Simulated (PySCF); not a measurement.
## Run report: C₃H₁₀Si₂, excited-state calculation

C₃H₁₀Si₂, SMILES C1C[SiH2][SiH2]C1, computed with TDDFT PBE0/def2-SVPD, vertical, gas phase, core orbitals frozen in the response (PySCF 2.14.0).

The geometry comes from this level: GFN2-xTB.

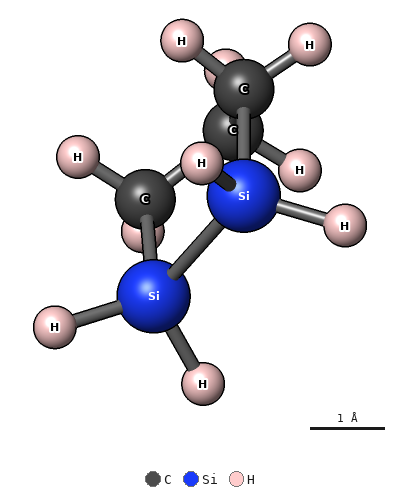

The structure as given in the input (ball-and-stick view, seen at a tilt). Bond lengths as drawn: C–C 1.53 Å, C–H 1.09 Å, C–Si 1.92 Å, H–Si 1.47 Å and Si–Si 2.31 Å.

Input
```
{"job": {"kind": "uv", "xc": "PBE0", "basis": "def2-SVPD", "nstates": 6, "ntriplets": 2}, "charge": 0, "multiplicity": 1}
C      0.216440    -1.247132    -0.346699
C     -1.154746    -0.813027     0.173699
Si    -1.347004     1.076456    -0.075029
Si     0.932704     1.452015     0.001170
C      1.339979    -0.402074     0.255850
H      0.235349    -1.144437    -1.435885
H      0.383397    -2.305531    -0.121145
H     -1.222065    -1.052953     1.237127
H     -1.935521    -1.387618    -0.325308
H     -2.020388     1.335961    -1.355004
H     -2.213118     1.632956     0.971081
H      1.504364     2.244568     1.096297
H      1.569071     1.928883    -1.234881
H      1.413598    -0.619450     1.323687
H      2.293525    -0.690628    -0.186873
```

The first line tells a small driver script what to run in PySCF; the rest is the geometry in Å.

Run as:
```bash
OMP_NUM_THREADS=1 python <driver script> task.json out
```

Output
```
coarse grid: 12712 points
cycle   1  E = -698.5434136289  dE =  2.193e-01  |g| = 3.684e-01  |ddm| = 4.599e+00
cycle   2  E = -698.5176425277  dE =  2.577e-02  |g| = 4.745e-01  |ddm| = 1.101e+00
cycle   3  E = -698.5812366972  dE = -6.359e-02  |g| = 3.347e-02  |ddm| = 6.122e-01
cycle   4  E = -698.5815581043  dE = -3.214e-04  |g| = 1.255e-02  |ddm| = 9.658e-02
cycle   5  E = -698.5816043802  dE = -4.628e-05  |g| = 3.092e-03  |ddm| = 3.054e-02
cycle   6  E = -698.5816073678  dE = -2.988e-06  |g| = 5.325e-04  |ddm| = 5.890e-03
final grid: 111200 points
cycle   7  E = -698.6708891765  dE = -2.391e-05  |g| = 6.485e-03  |ddm| = 8.029e-02
cycle   8  E = -698.6708794562  dE =  9.720e-06  |g| = 8.751e-03  |ddm| = 1.801e-02
cycle   9  E = -698.6709006256  dE = -2.117e-05  |g| = 3.211e-04  |ddm| = 1.068e-02
cycle  10  E = -698.6709006611  dE = -3.549e-08  |g| = 7.131e-05  |ddm| = 1.073e-03
cycle  11  E = -698.6709006626  dE = -1.502e-09  |g| = 2.870e-05  |ddm| = 2.322e-04
cycle  12  E = -698.6709006629  dE = -2.948e-10  |g| = 2.286e-06  |ddm| = 6.239e-05
```

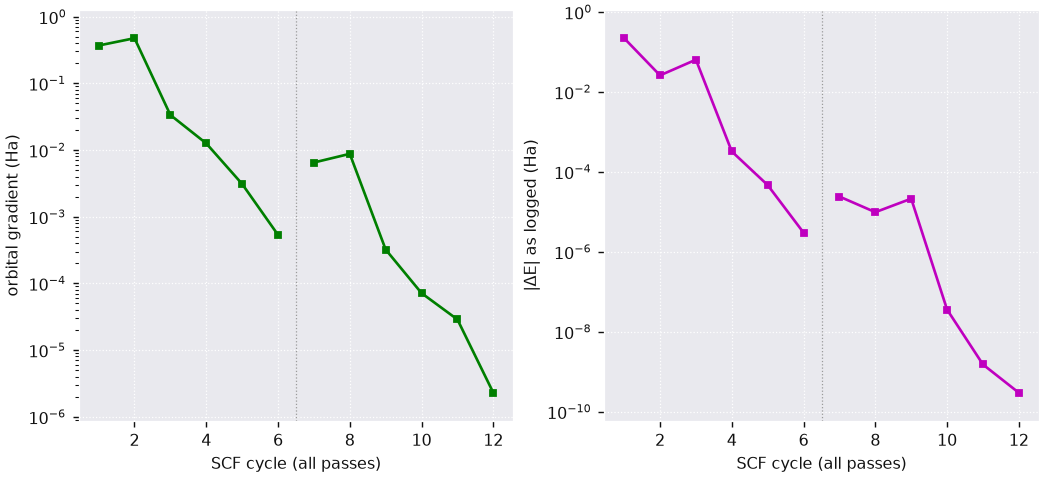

Convergence of the self-consistent field: orbital gradient and size of the energy change against the SCF cycle. The dotted line marks the change from a coarse to the final integration grid. The first 6 cycles use a coarse grid, the final grid takes over at cycle 7, and the field converges after 12 cycles in all.

```
converged SCF energy = -698.6709006629

Static polarisability (au): isotropic 89.945, principal 76.356 95.152 98.326

Singlet excitations
state   eV       nm        f      main configurations
  1   6.4108    193.4   0.01195   H->L 0.52, H->L+1 0.46
  2   6.6097    187.6   0.06859   H->L+1 0.51, H->L 0.44
  3   7.2675    170.6   0.13786   H->L+2 0.93
  4   7.3847    167.9   0.03111   H->L+3 0.84, H-1->L 0.11
  5   7.5071    165.2   0.00013   H-2->L 0.57, H-2->L+1 0.35
  6   7.5660    163.9   0.04063   H-1->L 0.78, H->L+3 0.11

Triplet excitations (Tamm-Dancoff, eV): 5.7371 5.8745
```

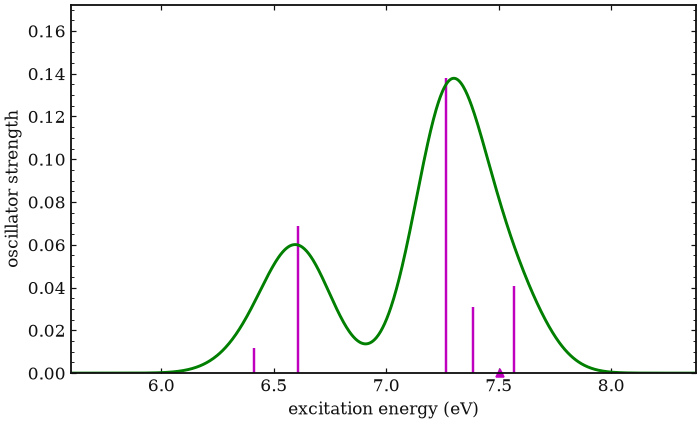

Computed excitations as sticks (degenerate states added up, dark ones marked on the axis), with a Gaussian envelope of 0.35 eV full width at half maximum, scaled to the tallest. Of the 6 states the lowest lies at 6.41 eV (f = 0.012); the strongest line is at 7.27 eV, or 171 nm (f = 0.138).

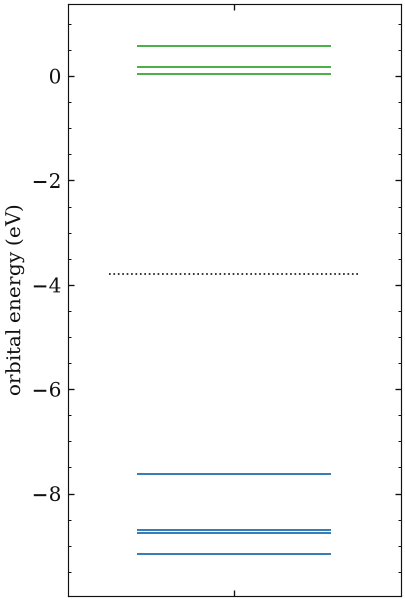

Orbital energies near the frontier; the dotted line parts filled from empty levels, and levels within 0.02 eV of each other stand side by side. Highest filled −7.63 eV, lowest empty 0.04 eV, 7.67 eV apart.

Key numbers

```json
{"quantity": "outcome", "value": "converged"}
{"quantity": "total energy", "value": "−698.670901 hartree"}
{"quantity": "HOMO", "value": "−7.63 eV"}
{"quantity": "LUMO", "value": "0.04 eV"}
{"quantity": "dipole moment", "value": "0.92 D"}
{"quantity": "mean polarisability", "value": "89.94 a.u."}
{"quantity": "lowest singlet excitation", "value": "6.41 eV"}
{"quantity": "hardware", "value": "1 CPU thread, shared host"}
{"quantity": "wall time", "value": "20 s"}
{"quantity": "peak memory", "value": "0.78 GiB"}
```

Hardware used: one thread of Intel Xeon Platinum 8375C. The machine was shared with other jobs.
